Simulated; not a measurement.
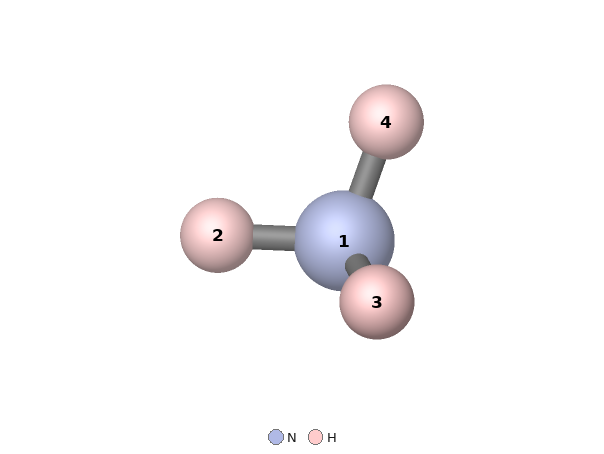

The computed structure is the end point of a PBE0-D4/def2-TZVP optimisation.

Give the bond lengths.

| bond | length (Å) |
| --- | --- |
| N1–H2 | 1.013 |
| N1–H3 | 1.013 |
| N1–H4 | 1.013 |

The PBE0-D4/def2-TZVP relaxation behind this (4 atoms in its input) took 0.8 s of wall time on 4 threads of Arm Neoverse V1. The host was shared, so the time is rough. The program was a development build.
